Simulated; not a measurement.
# The perfect Al wire along [110], 7 atoms a period

What gap, if any, does the Al wire along [110], 7 atoms a period have, and how many channels would it open?

Main program and level: unnamed code; DFT PBE, plane waves, PAW; relaxation of a wire's period; PAW set soft_1, in the first sound run; inputs show where later runs differ.

## 1. The structure

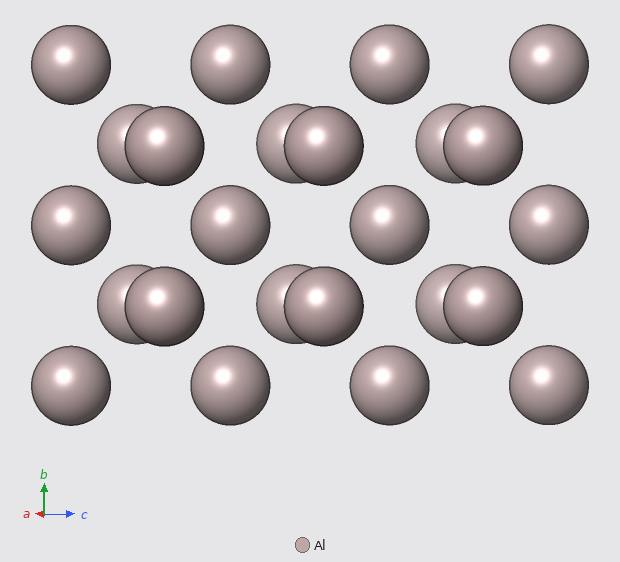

Start, viewed from the side, with the c axis across the page; aluminium light grey. 1×1×3 cells are drawn. Some periodic images of atoms are drawn too.

The cell holds 7 atoms: 7 Al. Cell: a = 10.840 Å, b = 12.513 Å, c = 2.857 Å, α = 90.0°, β = 90.0°, γ = 90.0°. Vacuum lies along a and b. The structure's axis is c.

## 2. Relaxation of atoms and period

Band widths follow the bond lengths, so the wire is relaxed first. The atoms and the third cell vector are free; the box across stays fixed as vacuum. A Fermi-Dirac smearing is set since the result may be a metal. The pressure printed is a third of the stress's trace over the whole box, vacuum included; only the stress along the axis is relaxed.

Contents of input.yaml:

```yaml
crystal:
  lattice:
    - [10.84, 0.0, 0.0]
    - [0.0, 12.513, 0.0]
    - [0.0, 0.0, 2.856711396]
  atoms:
    - { symbol: Al, position: [0.5, 0.271717414, 0.0] }
    - { symbol: Al, position: [0.5, 0.500016894, 0.0] }
    - { symbol: Al, position: [0.313653137, 0.385867154, 0.5] }
    - { symbol: Al, position: [0.313653137, 0.614166634, 0.5] }
    - { symbol: Al, position: [0.686346863, 0.385867154, 0.5] }
    - { symbol: Al, position: [0.686346863, 0.614166634, 0.5] }
    - { symbol: Al, position: [0.5, 0.728316374, 0.0] }
kpoints:
  mp_grid: { grid: [1, 1, 29] }
scf:
  occupations: { method: fermi_dirac, width: 0.05 }
hamiltonian:
  xc: pbe
  pseudopotentials: { kind: paw, paw: { folder: soft_1 } }
relax:
  cell: { fix: [a, b, alpha, beta, gamma] }
  max_steps: 45
  f_tol: 0.03
```

Started as:

```bash
> dft run input.yaml --threads 4 --pin off --max-ram 16384MiB --backend cpu --events-out ev --progress --plain --runs-dir out
```

Numbers of over 12 decimals in the logs are rounded to 6 here.

The log of the run:

```text
Engine: dft, aarch64-unknown-linux-gnu
Pseudopotentials: kind: paw
Pseudopotential: Al, paw, valence charge 3, recommended cutoff 420 eV (normal), soft_1/Al.paw
Functional definition: PBE
  parameter kappa = 0.804
  parameter beta = 0.066725
  exchange = pbe_x(kappa = kappa, mu = beta*pi^2/3)
  correlation = pbe_c(beta = beta)
Crystal: 7 atoms, lattice volume = 387.487 Å³
Basis set: ecut = 420 eV, 7569 PW (Γ), exchange–correlation on 150×180×40 points (8 copies of the dense FFT grid, shifted against one another)
Bands: 18, of which v1, the nominal top of the filled ones, is band 11 counted from 1 (10 counted from 0)
Symmetry: 8 space group operations
Space group: Pmmm (ITA 47), of the structure as read, at distance tolerance 7.3e-5 Å
k-points: 15 of 29
Non-local potential: Al, projectors of the file, l = 0: 2, l = 1: 2, l = 2: 1
PAW form: soft (Blöchl's): semilocal exchange-correlation on the pseudo side does not see the compensation charge
PAW one-centre angular grid: Al, 110 points (default); XC on 64 Gauss nodes
Initial density: superposition of atomic densities (neutral atoms: chi_scale 0, normalization atom)
Initial wavefunctions: pseudopotential atomic-orbital guess
Functional: x = pbe(κ = 0.804, μ = 0.219515), c = pbe(β = 0.066725)
SCF iter   1: F=—  HF=-3760.154850 eV  |F-HF|=—  |Δ(HF+E_count)|=         —  Δρ=1.78e-2  dr2=9.26e0  ethr=3.10e-3  ⟨swp⟩=9.4  Hψ=2007  notcnv=0
preconditioner: auto → LDOS  [metal: Δε(μ)=0.059 eV  Ē_g=5.903 eV  σ=0.050 eV  W_gap=0.28  n_scr=30 (ndim 8)  ℏωp=8.6 eV  f_vac=0.358  D(μ)=4.68/eV (n_scr^D=20)  β→1.0]
SCF iter   2: F=—  HF=-3758.545389 eV  |F-HF|=—  |Δ(HF+E_count)|=    1.61e0  Δρ=1.07e-2  dr2=1.37e0  ethr=3.10e-3  ⟨swp⟩=3.7  Hψ=774  notcnv=0  defer=11
SCF iter   3: F=—  HF=-3758.461888 eV  |F-HF|=—  |Δ(HF+E_count)|=   8.35e-2  Δρ=2.06e-3  dr2=1.32e-1  ethr=3.10e-3  ⟨swp⟩=3.5  Hψ=610  notcnv=0  defer=11
SCF iter   4: F=—  HF=-3758.446931 eV  |F-HF|=—  |Δ(HF+E_count)|=   1.50e-2  Δρ=4.27e-4  dr2=6.13e-3  ethr=6.27e-4  ⟨swp⟩=2.8  Hψ=450  notcnv=0  defer=9
SCF iter   5: F=—  HF=-3758.446528 eV  |F-HF|=—  |Δ(HF+E_count)|=   4.03e-4  Δρ=1.43e-4  dr2=2.53e-4  ethr=2.92e-5  ⟨swp⟩=2.1  Hψ=376  notcnv=0  defer=9
SCF iter   6: F=—  HF=-3758.446505 eV  |F-HF|=—  |Δ(HF+E_count)|=   2.27e-5  Δρ=3.93e-5  dr2=2.07e-5  ethr=1.20e-6  ⟨swp⟩=2.3  Hψ=438  notcnv=0  defer=9
SCF iter   7: F=—  HF=-3758.446565 eV  |F-HF|=—  |Δ(HF+E_count)|=   6.02e-5  Δρ=8.98e-6  dr2=9.60e-7  ethr=9.87e-8  ⟨swp⟩=2.1  Hψ=357  notcnv=0  defer=9
SCF iter   8: F=-3758.446566 eV  HF=-3758.446566 eV  |F-HF|=1.50e-8  |Δ(HF+E_count)|=   2.46e-7  Δρ=2.37e-6  dr2=5.89e-8  ethr=4.76e-10  ⟨swp⟩=5.9  Hψ=1022  notcnv=0
SCF 1 converged in 8 iterations: F = -3758.446566 eV  dr2 = 5.89e-8
  greatest PAW one-centre occupation: 0.489 electrons in one spin orbital (limit 2), on the Al atom at site 5 (counted from 0), in its partial waves of l = 0
relax step   1: F+E_penalty+E_count = -3758.44656562 eV  Δ(F+E_penalty+E_count) = +0.000e0 eV  max|allowed force component| = 3.659e-1 eV/Å  Δτ_max = 0.0000 Å  P = -1.219 GPa  Ω = 387.487 Å³  fix = [a, b, alpha, beta, gamma]  reactions: a -0.110, b -1.091 GPa  (8 SCF iters, dr2 threshold 1.00e-7 eV, accepted)
Crystal: 7 atoms, lattice volume = 368.582 Å³
Basis set: ecut = 420 eV, 7237 PW (Γ), exchange–correlation on 150×180×40 points (8 copies of the dense FFT grid, shifted against one another)
Initial density: handed on by an earlier stage of this run
Initial wavefunctions: those handed on with the density
iter 1 solved again at ethr=2.15e-3 eV; its pass at ethr=3.10e-3 eV (dr2=4.51e-1 eV) is discarded
SCF iter   1: F=—  HF=-3758.803537 eV  |F-HF|=—  |Δ(HF+E_count)|=         —  Δρ=4.59e-3  dr2=4.63e-1  ethr=2.15e-3  ⟨swp⟩=1.0  Hψ=2120  notcnv=0
preconditioner: auto → LDOS  [metal: Δε(μ)=0.082 eV  Ē_g=5.840 eV  σ=0.050 eV  W_gap=0.39  n_scr=30 (ndim 8)  ℏωp=8.9 eV  f_vac=0.418  D(μ)=4.43/eV (n_scr^D=20)  β→1.0]
SCF iter   2: F=—  HF=-3758.725865 eV  |F-HF|=—  |Δ(HF+E_count)|=   7.77e-2  Δρ=2.61e-3  dr2=5.75e-2  ethr=2.15e-3  ⟨swp⟩=2.5  Hψ=473  notcnv=0
SCF iter   3: F=—  HF=-3758.719634 eV  |F-HF|=—  |Δ(HF+E_count)|=   6.23e-3  Δρ=6.58e-4  dr2=8.97e-3  ethr=2.74e-4  ⟨swp⟩=2.7  Hψ=615  notcnv=0  defer=11
SCF iter   4: F=—  HF=-3758.718577 eV  |F-HF|=—  |Δ(HF+E_count)|=   1.06e-3  Δρ=1.81e-4  dr2=7.05e-4  ethr=4.27e-5  ⟨swp⟩=2.7  Hψ=412  notcnv=0  defer=11
SCF iter   5: F=—  HF=-3758.718498 eV  |F-HF|=—  |Δ(HF+E_count)|=   7.89e-5  Δρ=4.70e-5  dr2=2.09e-5  ethr=3.36e-6  ⟨swp⟩=2.3  Hψ=361  notcnv=0  defer=11
SCF iter   6: F=—  HF=-3758.718398 eV  |F-HF|=—  |Δ(HF+E_count)|=   1.01e-4  Δρ=1.17e-5  dr2=6.80e-7  ethr=3.33e-9  ⟨swp⟩=4.5  Hψ=1297  notcnv=0
SCF iter   7: F=-3758.718398 eV  HF=-3758.718398 eV  |F-HF|=1.45e-8  |Δ(HF+E_count)|=   4.26e-7  Δρ=2.03e-6  dr2=4.64e-8  ethr=3.24e-9  ⟨swp⟩=2.9  Hψ=995  notcnv=0
SCF 2 converged in 7 iterations: F = -3758.718398 eV  dr2 = 4.64e-8
  greatest PAW one-centre occupation: 0.480 electrons in one spin orbital (limit 2), on the Al atom at site 5 (counted from 0), in its partial waves of l = 0
relax step   2: F+E_penalty+E_count = -3758.71839807 eV  Δ(F+E_penalty+E_count) = -2.718e-1 eV  max|allowed force component| = 2.441e-1 eV/Å  Δτ_max = 0.1263 Å  P = +0.026 GPa  Ω = 368.582 Å³  energy of the carried Pulay correction = +1.246e-3 eV  fix = [a, b, alpha, beta, gamma]  reactions: a +0.434, b +0.702 GPa  (7 SCF iters, dr2 threshold 7.00e-7 eV, accepted)
Crystal: 7 atoms, lattice volume = 355.253 Å³
Basis set: ecut = 420 eV, 7005 PW (Γ), exchange–correlation on 150×180×40 points (8 copies of the dense FFT grid, shifted against one another)
iter 1 solved again at ethr=5.40e-4 eV; its pass at ethr=3.10e-3 eV (dr2=1.13e-1 eV) is discarded
SCF iter   1: F=—  HF=-3758.834617 eV  |F-HF|=—  |Δ(HF+E_count)|=         —  Δρ=3.38e-3  dr2=1.11e-1  ethr=5.40e-4  ⟨swp⟩=1.2  Hψ=2003  notcnv=0
preconditioner: auto → LDOS  [metal: Δε(μ)=0.081 eV  Ē_g=5.809 eV  σ=0.050 eV  W_gap=0.38  n_scr=30 (ndim 8)  ℏωp=9.0 eV  f_vac=0.405  D(μ)=3.53/eV (n_scr^D=20)  β→1.0]
SCF iter   2: F=—  HF=-3758.808414 eV  |F-HF|=—  |Δ(HF+E_count)|=   2.62e-2  Δρ=9.81e-4  dr2=7.67e-3  ethr=5.26e-4  ⟨swp⟩=3.0  Hψ=526  notcnv=0
SCF iter   3: F=—  HF=-3758.809797 eV  |F-HF|=—  |Δ(HF+E_count)|=   1.38e-3  Δρ=3.14e-4  dr2=1.33e-3  ethr=3.65e-5  ⟨swp⟩=2.5  Hψ=509  notcnv=0
SCF iter   4: F=—  HF=-3758.809772 eV  |F-HF|=—  |Δ(HF+E_count)|=   2.52e-5  Δρ=8.34e-5  dr2=7.20e-5  ethr=6.32e-6  ⟨swp⟩=2.3  Hψ=355  notcnv=0
SCF iter   5: F=—  HF=-3758.809709 eV  |F-HF|=—  |Δ(HF+E_count)|=   6.23e-5  Δρ=2.19e-5  dr2=3.97e-6  ethr=3.43e-7  ⟨swp⟩=2.5  Hψ=446  notcnv=0
SCF iter   6: F=-3758.809710 eV  HF=-3758.809710 eV  |F-HF|=9.46e-8  |Δ(HF+E_count)|=   2.92e-7  Δρ=4.69e-6  dr2=9.32e-8  ethr=3.33e-9  ⟨swp⟩=5.5  Hψ=993  notcnv=0
SCF 3 converged in 6 iterations: F = -3758.809710 eV  dr2 = 9.32e-8
  greatest PAW one-centre occupation: 0.472 electrons in one spin orbital (limit 2), on the Al atom at site 5 (counted from 0), in its partial waves of l = 0
relax step   3: F+E_penalty+E_count = -3758.80970967 eV  Δ(F+E_penalty+E_count) = -9.131e-2 eV  max|allowed force component| = 1.575e-1 eV/Å  Δτ_max = 0.0685 Å  P = +0.045 GPa  Ω = 355.253 Å³  energy of the carried Pulay correction = +2.162e-3 eV  fix = [a, b, alpha, beta, gamma]  reactions: a +0.345, b +0.181 GPa  (6 SCF iters, dr2 threshold 7.00e-7 eV, accepted)
Crystal: 7 atoms, lattice volume = 349.670 Å³
Basis set: ecut = 420 eV, 6841 PW (Γ), exchange–correlation on 150×180×40 points (8 copies of the dense FFT grid, shifted against one another)
iter 1 solved again at ethr=1.15e-4 eV; its pass at ethr=3.10e-3 eV (dr2=2.41e-2 eV) is discarded
SCF iter   1: F=—  HF=-3758.818633 eV  |F-HF|=—  |Δ(HF+E_count)|=         —  Δρ=1.71e-3  dr2=2.37e-2  ethr=1.15e-4  ⟨swp⟩=1.6  Hψ=2072  notcnv=0
preconditioner: auto → LDOS  [insulator: Δε(μ)=0.152 eV  Ē_g=5.823 eV  σ=0.050 eV  W_gap=0.57  n_scr=30 (ndim 8)  ℏωp=9.1 eV  f_vac=0.407  D(μ)=2.26/eV (n_scr^D=10)  ε∞_Penn≈3.4  β→1.0]
SCF iter   2: F=—  HF=-3758.813478 eV  |F-HF|=—  |Δ(HF+E_count)|=   5.15e-3  Δρ=8.22e-4  dr2=1.09e-2  ethr=1.13e-4  ⟨swp⟩=2.3  Hψ=524  notcnv=0
SCF iter   3: F=—  HF=-3758.811985 eV  |F-HF|=—  |Δ(HF+E_count)|=   1.49e-3  Δρ=2.17e-4  dr2=6.34e-4  ethr=5.18e-5  ⟨swp⟩=2.7  Hψ=486  notcnv=0
SCF iter   4: F=—  HF=-3758.811850 eV  |F-HF|=—  |Δ(HF+E_count)|=   1.36e-4  Δρ=4.94e-5  dr2=1.69e-5  ethr=3.02e-6  ⟨swp⟩=2.7  Hψ=432  notcnv=0
SCF iter   5: F=—  HF=-3758.811856 eV  |F-HF|=—  |Δ(HF+E_count)|=   6.22e-6  Δρ=1.36e-5  dr2=1.86e-6  ethr=8.03e-8  ⟨swp⟩=2.3  Hψ=428  notcnv=0
SCF iter   6: F=-3758.811856 eV  HF=-3758.811856 eV  |F-HF|=1.50e-8  |Δ(HF+E_count)|=   2.93e-7  Δρ=2.73e-6  dr2=4.48e-8  ethr=3.33e-9  ⟨swp⟩=5.0  Hψ=957  notcnv=0
SCF 4 converged in 6 iterations: F = -3758.811856 eV  dr2 = 4.48e-8
relax step   4: F+E_penalty+E_count = -3758.81185616 eV  Δ(F+E_penalty+E_count) = -2.146e-3 eV  max|allowed force component| = 6.436e-2 eV/Å  Δτ_max = 0.0545 Å  P = +0.226 GPa  Ω = 349.670 Å³  energy of the carried Pulay correction = +2.556e-3 eV  fix = [a, b, alpha, beta, gamma]  reactions: a +0.015, b -0.214 GPa  (6 SCF iters, dr2 threshold 7.00e-7 eV, accepted)
Crystal: 7 atoms, lattice volume = 354.560 Å³
iter 1 solved again at ethr=4.71e-5 eV; its pass at ethr=3.10e-3 eV (dr2=9.90e-3 eV) is discarded
SCF iter   1: F=—  HF=-3758.822316 eV  |F-HF|=—  |Δ(HF+E_count)|=         —  Δρ=1.13e-3  dr2=9.86e-3  ethr=4.71e-5  ⟨swp⟩=1.9  Hψ=2015  notcnv=0
preconditioner: auto → LDOS  [metal: Δε(μ)=0.023 eV  Ē_g=5.790 eV  σ=0.050 eV  W_gap=0.11  n_scr=30 (ndim 8)  ℏωp=9.0 eV  f_vac=0.417  D(μ)=3.42/eV (n_scr^D=20)  β→1.0]
SCF iter   2: F=—  HF=-3758.819509 eV  |F-HF|=—  |Δ(HF+E_count)|=   2.81e-3  Δρ=3.95e-4  dr2=1.09e-3  ethr=4.69e-5  ⟨swp⟩=2.5  Hψ=479  notcnv=0
SCF iter   3: F=—  HF=-3758.819634 eV  |F-HF|=—  |Δ(HF+E_count)|=   1.26e-4  Δρ=1.41e-4  dr2=2.43e-4  ethr=5.19e-6  ⟨swp⟩=2.1  Hψ=454  notcnv=0
SCF iter   4: F=—  HF=-3758.819523 eV  |F-HF|=—  |Δ(HF+E_count)|=   1.12e-4  Δρ=3.89e-5  dr2=1.54e-5  ethr=1.16e-6  ⟨swp⟩=2.9  Hψ=430  notcnv=0
SCF iter   5: F=—  HF=-3758.819522 eV  |F-HF|=—  |Δ(HF+E_count)|=   1.51e-7  Δρ=8.38e-6  dr2=1.06e-6  ethr=7.31e-8  ⟨swp⟩=2.4  Hψ=431  notcnv=0
SCF iter   6: F=-3758.819522 eV  HF=-3758.819522 eV  |F-HF|=1.27e-8  |Δ(HF+E_count)|=   8.20e-9  Δρ=1.92e-6  dr2=3.58e-8  ethr=3.33e-9  ⟨swp⟩=4.9  Hψ=875  notcnv=0
SCF 5 converged in 6 iterations: F = -3758.819522 eV  dr2 = 3.58e-8
  greatest PAW one-centre occupation: 0.473 electrons in one spin orbital (limit 2), on the Al atom at site 5 (counted from 0), in its partial waves of l = 0
relax step   5: F+E_penalty+E_count = -3758.81952245 eV  Δ(F+E_penalty+E_count) = -7.666e-3 eV  max|allowed force component| = 6.570e-2 eV/Å  Δτ_max = 0.0328 Å  P = -0.036 GPa  Ω = 354.560 Å³  energy of the carried Pulay correction = +2.211e-3 eV  fix = [a, b, alpha, beta, gamma]  reactions: a +0.350, b -0.175 GPa  (6 SCF iters, dr2 threshold 7.00e-7 eV, accepted)
Crystal: 7 atoms, lattice volume = 353.275 Å³
Basis set: ecut = 420 eV, 6949 PW (Γ), exchange–correlation on 150×180×40 points (8 copies of the dense FFT grid, shifted against one another)
iter 1 solved again at ethr=2.73e-5 eV; its pass at ethr=3.10e-3 eV (dr2=5.72e-3 eV) is discarded
SCF iter   1: F=—  HF=-3758.824398 eV  |F-HF|=—  |Δ(HF+E_count)|=         —  Δρ=6.37e-4  dr2=6.02e-3  ethr=2.73e-5  ⟨swp⟩=2.1  Hψ=1879  notcnv=0
preconditioner: auto → LDOS  [metal: Δε(μ)=0.111 eV  Ē_g=5.805 eV  σ=0.050 eV  W_gap=0.45  n_scr=30 (ndim 8)  ℏωp=9.1 eV  f_vac=0.411  D(μ)=2.63/eV (n_scr^D=16)  β→1.0]
SCF iter   2: F=—  HF=-3758.823618 eV  |F-HF|=—  |Δ(HF+E_count)|=   7.80e-4  Δρ=4.25e-4  dr2=2.47e-3  ethr=2.73e-5  ⟨swp⟩=2.0  Hψ=425  notcnv=0
SCF iter   3: F=—  HF=-3758.823167 eV  |F-HF|=—  |Δ(HF+E_count)|=   4.51e-4  Δρ=7.08e-5  dr2=6.45e-5  ethr=1.18e-5  ⟨swp⟩=2.7  Hψ=440  notcnv=0
SCF iter   4: F=—  HF=-3758.823084 eV  |F-HF|=—  |Δ(HF+E_count)|=   8.22e-5  Δρ=1.44e-5  dr2=2.07e-6  ethr=3.07e-7  ⟨swp⟩=2.2  Hψ=421  notcnv=0
SCF iter   5: F=-3758.823085 eV  HF=-3758.823085 eV  |F-HF|=1.21e-8  |Δ(HF+E_count)|=   2.76e-7  Δρ=4.29e-6  dr2=1.59e-7  ethr=1.28e-9  ⟨swp⟩=5.5  Hψ=990  notcnv=0
SCF 6 converged in 5 iterations: F = -3758.823085 eV  dr2 = 1.59e-7
relax step   6: F+E_penalty+E_count = -3758.82308467 eV  Δ(F+E_penalty+E_count) = -3.562e-3 eV  max|allowed force component| = 1.956e-2 eV/Å  Δτ_max = 0.0233 Å  P = +0.022 GPa  Ω = 353.275 Å³  energy of the carried Pulay correction = +2.301e-3 eV  fix = [a, b, alpha, beta, gamma]  reactions: a +0.179, b -0.019 GPa  (5 SCF iters, dr2 threshold 2.70e-7 eV, accepted)
Crystal: 7 atoms, lattice volume = 352.955 Å³
Basis set: ecut = 420 eV, 6925 PW (Γ), exchange–correlation on 150×180×40 points (8 copies of the dense FFT grid, shifted against one another)
iter 1 solved again at ethr=1.67e-6 eV; its pass at ethr=3.10e-3 eV (dr2=3.50e-4 eV) is discarded
SCF iter   1: F=—  HF=-3758.823674 eV  |F-HF|=—  |Δ(HF+E_count)|=         —  Δρ=1.55e-4  dr2=3.66e-4  ethr=1.67e-6  ⟨swp⟩=2.4  Hψ=1826  notcnv=0
preconditioner: auto → LDOS  [metal: Δε(μ)=0.104 eV  Ē_g=5.812 eV  σ=0.050 eV  W_gap=0.44  n_scr=30 (ndim 8)  ℏωp=9.1 eV  f_vac=0.413  D(μ)=2.69/eV (n_scr^D=16)  β→1.0]
SCF iter   2: F=—  HF=-3758.823616 eV  |F-HF|=—  |Δ(HF+E_count)|=   5.76e-5  Δρ=7.45e-5  dr2=8.05e-5  ethr=1.67e-6  ⟨swp⟩=2.1  Hψ=362  notcnv=0
SCF iter   3: F=—  HF=-3758.823529 eV  |F-HF|=—  |Δ(HF+E_count)|=   8.74e-5  Δρ=1.47e-5  dr2=3.79e-6  ethr=3.83e-7  ⟨swp⟩=2.2  Hψ=374  notcnv=0
SCF iter   4: F=—  HF=-3758.823526 eV  |F-HF|=—  |Δ(HF+E_count)|=   2.33e-6  Δρ=2.69e-6  dr2=8.30e-8  ethr=1.80e-8  ⟨swp⟩=2.5  Hψ=429  notcnv=0
SCF iter   5: F=-3758.823526 eV  HF=-3758.823526 eV  |F-HF|=1.19e-10  |Δ(HF+E_count)|=   1.21e-8  Δρ=4.23e-7  dr2=1.55e-9  ethr=1.07e-10  ⟨swp⟩=5.3  Hψ=957  notcnv=0
SCF 7 converged in 5 iterations: F = -3758.823526 eV  dr2 = 1.55e-9
relax step   7: F+E_penalty+E_count = -3758.82352622 eV  Δ(F+E_penalty+E_count) = -4.415e-4 eV  max|allowed force component| = 1.166e-2 eV/Å  Δτ_max = 0.0065 Å  P = +0.072 GPa  Ω = 352.955 Å³  energy of the carried Pulay correction = +2.324e-3 eV  fix = [a, b, alpha, beta, gamma]  reactions: a +0.256, b -0.036 GPa  (5 SCF iters, dr2 threshold 2.24e-8 eV, accepted)
Basis set: ecut = 420 eV, 6925 PW (Γ), exchange–correlation on 150×180×36 points (8 copies of the dense FFT grid, shifted against one another)
Initial wavefunctions: pseudopotential atomic-orbital guess (no wavefunctions were taken with the density)
iter 1 solved again at ethr=9.54e-7 eV; its pass at ethr=3.10e-3 eV (dr2=2.00e-4 eV) is discarded
SCF iter   1: F=—  HF=-3758.822412 eV  |F-HF|=—  |Δ(HF+E_count)|=         —  Δρ=2.31e-5  dr2=1.84e-7  ethr=9.54e-7  ⟨swp⟩=3.4  Hψ=2734  notcnv=0
eigensolver tolerance schedule: the retry pair's looser diagonalisation over-reported the residual by 1086.52 of it (diagonalisation noise at 0.50 of the residual, at the tolerance the schedule requests for it); recorded, not acted on — ethr = c·dr2/N_el stays at c = 1.0e-1
preconditioner: auto → LDOS  [metal: Δε(μ)=0.106 eV  Ē_g=5.811 eV  σ=0.050 eV  W_gap=0.44  n_scr=30 (ndim 8)  ℏωp=9.1 eV  f_vac=0.413  D(μ)=2.68/eV (n_scr^D=16)  β→1.0]
SCF iter   2: F=—  HF=-3758.822536 eV  |F-HF|=—  |Δ(HF+E_count)|=   1.24e-4  Δρ=1.99e-6  dr2=4.42e-8  ethr=8.77e-10  ⟨swp⟩=3.1  Hψ=594  notcnv=0
SCF iter   3: F=—  HF=-3758.822536 eV  |F-HF|=—  |Δ(HF+E_count)|=   6.36e-9  Δρ=5.89e-7  dr2=6.57e-9  ethr=2.10e-10  ⟨swp⟩=2.0  Hψ=343  notcnv=0
SCF iter   4: F=-3758.822536 eV  HF=-3758.822536 eV  |F-HF|=1.50e-11  |Δ(HF+E_count)|=  3.46e-10  Δρ=1.15e-7  dr2=4.72e-11  ethr=1.00e-12  ⟨swp⟩=4.9  Hψ=1258  notcnv=0
SCF 8 converged in 4 iterations: F = -3758.822536 eV  dr2 = 4.72e-11
relax step   8: F+E_penalty+E_count = -3758.82253588 eV  Δ(F+E_penalty+E_count) = +9.903e-4 eV  max|allowed force component| = 1.171e-2 eV/Å  Δτ_max = 0.0000 Å  P = +0.066 GPa  Ω = 352.955 Å³  fix = [a, b, alpha, beta, gamma]  reactions: a +0.252, b -0.040 GPa  stress off target by 1.47e-2 GPa on what of the cell is left free  SCF on the basis re-selected at this cell (its energy is not comparable with the rows above)  (4 SCF iters)
basis re-selected at this cell: Δ(F+E_penalty+E_count) = +9.903e-4 eV, ΔP = -0.006 GPa vs the last step (what re-selecting the basis moved, of the pressure what is left beyond the Pulay correction that the steps carried, after the strain that the cell walked since its last selection, with what the two solves' SCF thresholds leave and, on support functions, any second-order correction that the steps lacked; it is no measure of the basis error at this ecutwfc). The dense FFT grid was sized anew with the basis: this SCF ran on 75×90×18 points, the steps before it on 75×90×20, so part of this shift can come from that change (see relax.cell in the input reference). [rest of the remark cut]
SCF converged after 4 iterations
Free energy (F): -3758.822536 eV
Harris-Foulkes:  -3758.822536 eV  (|F-HF|=1.50e-11)
Internal energy: -3758.799821 eV  (E = F + TS)
E sigma→0 (E₀):  -3758.811178 eV
Entropy (-TS):   -0.022715 eV (-3.245 meV/atom)
Fermi energy:    -0.000394 eV
--- Per-component energies (eV) ---
  E_band       = -82.797096
  E_kinetic    = 147.488231
  E_local      = -1209.888083  (includes V_loc(G=0)·N_el)
  E_nonlocal   = 72.428039
  E_hartree    = 563.025805
  E_xc         = -256.373782
  E_vxc        = -193.987901  (∫ρ·V_xc dr)
  E_paw        = -3286.268580  (= ΣΔE_a)
  E_vpaw       = -24.888966  (= ΣTr[D̂ρ^β])
  E_aug_tail   = -0.000014  (compensation charges beyond the density's cutoff)
  E_ewald      = 210.788563
  E_smearing   = -0.022715  (= −TS)
  E_closure    = -0.000000  (closes the sum)
  Σ components = -3758.822536   (vs F -3758.822536, Δ=0.00e0)
--- Forces (eV/Å), atoms counted from 1 ---
  atom   1  Al     0.00000000    -0.01171157     0.00000000
  atom   2  Al     0.00000000     0.00000000     0.00000000
  atom   3  Al    -0.00110468     0.00144425     0.00000000
  atom   4  Al    -0.00110468    -0.00144425     0.00000000
  atom   5  Al     0.00110468     0.00144425     0.00000000
  atom   6  Al     0.00110468    -0.00144425     0.00000000
  atom   7  Al     0.00000000     0.01171157     0.00000000
  max |Σ_I F_I| component: 1.73e-18 eV/Å
--- Stress (GPa, compression-positive) ---
        0.252062       0.000000       0.000000
        0.000000      -0.039650       0.000000
        0.000000       0.000000      -0.014719
  P = ⅓ Tr σ = 0.0659 GPa (0.659 kbar)
--- Relaxed structure (7 steps of the walk, 7 accepted, 1 SCFs on fresh bases) ---
  F+E_penalty+E_count = -3758.82253588 eV   max|allowed force component| = 1.171e-2 eV/Å   (the final SCF, on the basis selected at the relaxed cell)
  cell:  # Å, volume = 352.9549 Å³
    - [10.84, 0.0, 0.0]
    - [0.0, 12.513, 0.0]
    - [0.0, 0.0, 2.602127]
  atoms:
    - { symbol: Al, position: [0.5, 0.277692, 0.0] }
    - { symbol: Al, position: [0.5, 0.500016894, 0.0] }
    - { symbol: Al, position: [0.301646, 0.391481, 0.5] }
    - { symbol: Al, position: [0.301646, 0.608553, 0.5] }
    - { symbol: Al, position: [0.698354, 0.391481, 0.5] }
    - { symbol: Al, position: [0.698354, 0.608553, 0.5] }
    - { symbol: Al, position: [0.5, 0.722342, 0.0] }
```

Elapsed: 11 s, on 4 threads of Arm Neoverse V2, shared host; peak memory 0.64 GiB.

[end of part 1 of 2]

[Logs are printed without paths, hosts, clocks, repeated set-up lines and the standing remarks that a program may print on its own settings, such as how far it seeks lower states.]

[Hosts, paths, dates, database ids (printed as entryN), source tags and the programs' standing remarks are cut or masked in the printed files.]
